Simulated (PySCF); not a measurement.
**NMR shielding calculation, with input and output: C3H6F2**

System: C3H6F2.
Method: GIAO PBE0/pcSseg-1 NMR shielding, non-relativistic, IEF-PCM cyclohexane (PySCF 2.14.0).

The geometry comes from this level: PBE0-D3(BJ)/def2-SVP. Figures and captions count atoms from 1; the log counts them from 0 in places.

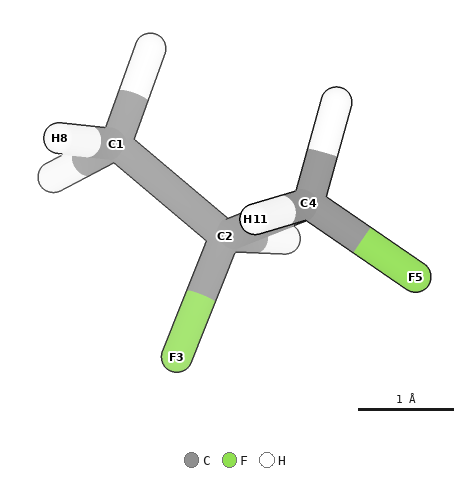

**Figure 1.** The structure as given in the input (stick view, seen at a tilt; atoms are numbered from 1 in the order of the input). Bond lengths as drawn: C–C 1.51 Å, C–F 1.37 to 1.38 Å and C–H 1.10 to 1.11 Å.

## The input
```
{"job": {"xc": "PBE0", "basis": "pcSseg-1", "solvent": "cyclohexane", "kind": "nmr", "pop": false}, "charge": 0, "multiplicity": 1}
C      1.271564     0.168353     0.217231
C      0.012673    -0.516945    -0.259922
F      0.084343    -0.689349    -1.626737
C     -1.233186     0.268895     0.064266
F     -2.355798    -0.463024    -0.205055
H      2.150791    -0.396174    -0.122133
H      1.300787     0.228562     1.314894
H      1.340810     1.187248    -0.193893
H     -0.083402    -1.520538     0.193067
H     -1.231751     0.543995     1.133704
H     -1.251404     1.191648    -0.541386
```

The first line tells a small driver script what to run in PySCF; the rest is the geometry in Å.

Run on 1 CPU thread, shared host.

Launch command:
```bash
OMP_NUM_THREADS=1 python <driver script> task.json out
```

## Log
```
coarse grid: 9152 points
cycle   1  E = -317.1434683349  dE =  4.041e-01  |g| = 6.148e-01  |ddm| = 2.623e+00
cycle   2  E = -317.0956808639  dE =  4.779e-02  |g| = 8.594e-01  |ddm| = 8.869e-01
cycle   3  E = -317.2045936135  dE = -1.089e-01  |g| = 5.968e-02  |ddm| = 5.365e-01
cycle   4  E = -317.2051941760  dE = -6.006e-04  |g| = 2.641e-02  |ddm| = 5.181e-02
cycle   5  E = -317.2053559465  dE = -1.618e-04  |g| = 3.686e-03  |ddm| = 2.017e-02
cycle   6  E = -317.2053584599  dE = -2.513e-06  |g| = 1.301e-03  |ddm| = 2.803e-03
final grid: 89064 points
cycle   7  E = -317.2485231173  dE = -3.446e-05  |g| = 7.288e-03  |ddm| = 1.983e-02
cycle   8  E = -317.2485153678  dE =  7.749e-06  |g| = 1.008e-02  |ddm| = 1.117e-02
cycle   9  E = -317.2485345200  dE = -1.915e-05  |g| = 8.759e-04  |ddm| = 5.979e-03
cycle  10  E = -317.2485346519  dE = -1.319e-07  |g| = 1.844e-04  |ddm| = 7.235e-04
cycle  11  E = -317.2485346575  dE = -5.601e-09  |g| = 3.100e-05  |ddm| = 1.180e-04
cycle  12  E = -317.2485346577  dE = -1.858e-10  |g| = 1.256e-05  |ddm| = 3.074e-05
```

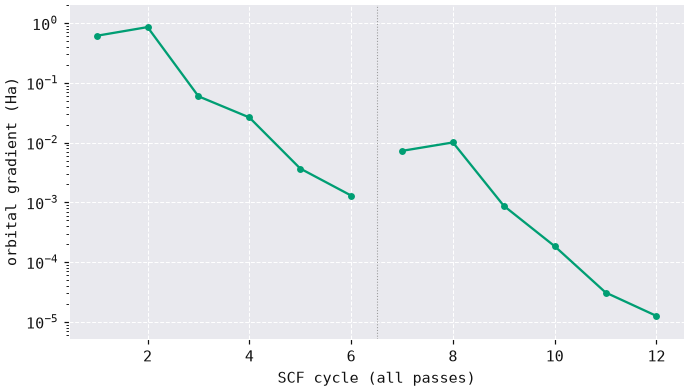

**Figure 2.** Convergence of the self-consistent field: orbital gradient against the SCF cycle. The dotted line marks the change from a coarse to the final integration grid. The first 6 cycles use a coarse grid, the final grid takes over at cycle 7, and the field converges after 12 cycles in all.

```
converged SCF energy = -317.2485346577

GIAO shielding tensors (ppm)
atom      isotropic    diamagn.    paramagn.     s11        s22        s33       span
  0 C      167.817     249.564     -81.747    149.483    166.764    187.204     37.721
  1 C       94.701     242.627    -147.927     64.864     80.872    138.366     73.502
  2 F      383.352     473.948     -90.595    362.459    385.184    402.414     39.955
  3 C       96.408     244.839    -148.431     63.761     80.922    144.542     80.781
  4 F      421.632     470.272     -48.640    383.957    422.749    458.191     74.234
  5 H       29.681      28.625       1.056     25.976     27.325     35.741      9.765
  6 H       30.428      29.546       0.882     26.385     28.037     36.860     10.476
  7 H       30.151      29.675       0.476     26.641     28.569     35.243      8.602
  8 H       26.431      29.270      -2.839     24.172     25.428     29.694      5.522
  9 H       27.003      29.116      -2.114     22.443     28.547     30.018      7.575
 10 H       26.753      28.658      -1.906     22.955     27.385     29.918      6.963
```

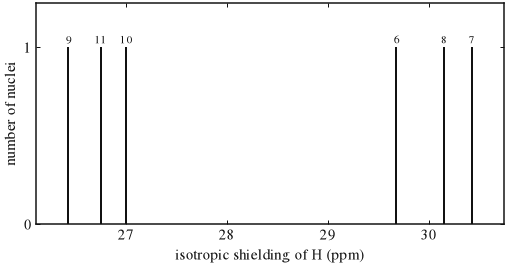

**Figure 3.** Isotropic shieldings of the hydrogen nuclei in this fixed geometry, labelled by atom number; shielding grows to the right, so chemical shift grows to the left. The least shielded is H9 (26.4 ppm), the most shielded H7 (30.4 ppm).

## Summary

| quantity | value |
| --- | --- |
| outcome | converged |
| total energy | −317.248535 hartree |
| HOMO | −9.13 eV |
| LUMO | 1.54 eV |
| dipole moment | 3.15 D |
| isotropic shielding, C | 94.7 to 167.8 ppm |
| isotropic shielding, F | 383.4 to 421.6 ppm |
| isotropic shielding, H | 26.4 to 30.4 ppm |
| wall time | 6.6 s |
| peak memory | 0.6 GiB |

Hardware: one thread of Arm Neoverse V1. The machine was shared with other jobs.
